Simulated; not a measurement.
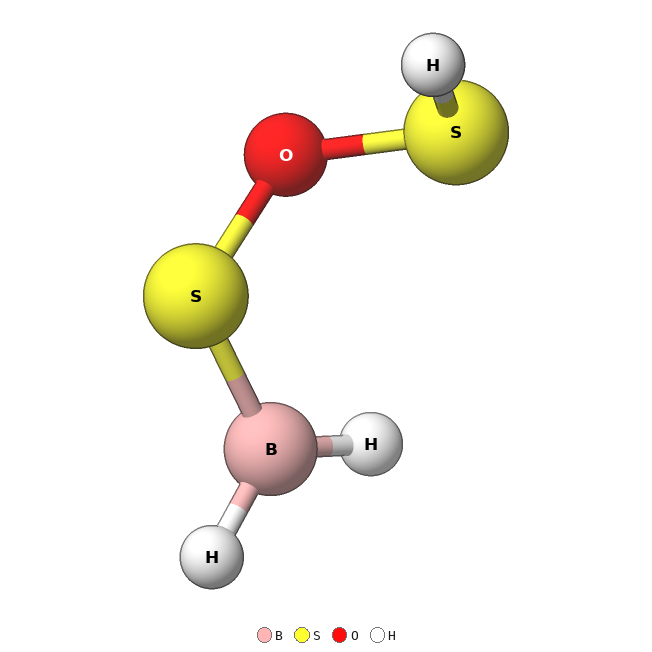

The computed structure is the end point of a PBE0-D4/def2-TZVP optimisation. No frequency run is at hand to confirm it as a minimum. Level of theory: RKS PBE0-D4/def2-TZVPP.

### Give the LUMO energy (Kohn–Sham orbital) at this level.

−1.79 eV.

### What is the HOMO energy (Kohn–Sham orbital)?

−7.36 eV.

### Estimate the dispersion correction.

−13.3 kJ/mol.

Timing: a run of the PBE0-D4/def2-TZVPP calculation behind this (7 atoms in its input) needed 2.7 s (wall time) on 2 threads of Arm Neoverse V2. The host was shared, so the time is rough. The program was a development build.
